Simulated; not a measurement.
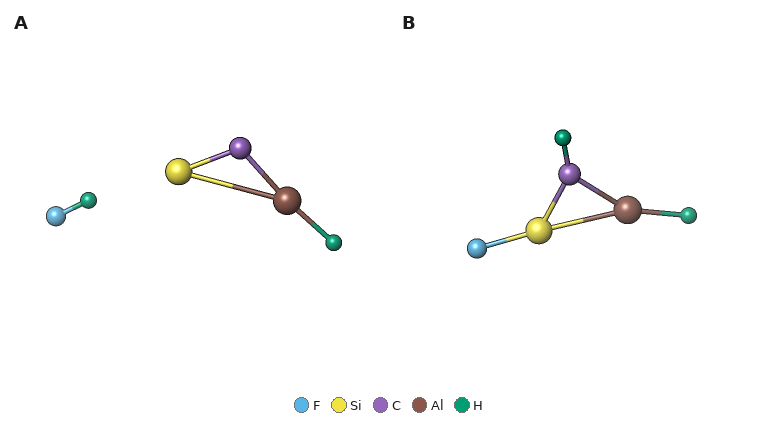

2 stationary structures of one formula. Geometries: PBE0-D4/def2-TZVP. Electronic energies: RHF-CCSD(T) (frozen core)/def2-TZVPP, without zero-point energy. No frequency run is at hand to confirm each as a minimum.

> Rank them by energy, lowest first.

B is lowest (Cs); A lies 60.1 kcal/mol above it (Cs).

Give E(B) − E(A) in kcal/mol at these levels too: PBE0-D4/def2-TZVPP; B3LYP-D4/def2-TZVPP; r2SCAN-D4/def2-TZVPP; ωB97M-V/def2-TZVPP; RHF-CCSD(T) (frozen core)/def2-TZVPP; PBE-D4/def2-TZVPP; PBE0-D4/def2-TZVP.

```
                               level  E(B) − E(A) (kcal/mol)
                  PBE0-D4/def2-TZVPP                   −66.2
                 B3LYP-D4/def2-TZVPP                   −62.6
                r2SCAN-D4/def2-TZVPP                   −68.0
                  ωB97M-V/def2-TZVPP                   −64.0
RHF-CCSD(T) (frozen core)/def2-TZVPP                   −60.1
                   PBE-D4/def2-TZVPP                   −63.2
                   PBE0-D4/def2-TZVP                   −67.2
```

Run times: 14 timed runs behind this (inputs of 6 atoms) took 1.8 to 78 s of wall time each (median 4.4 s), on 2 threads of Arm Neoverse V1. Of these: PBE-D4/def2-TZVPP (2 runs), 1.8 to 1.9 s each; PBE0-D4/def2-TZVP (2 runs), 22 to 78 s each. Each time covers all that its run computed. The hosts were shared, so the times are rough. The program was a development build.
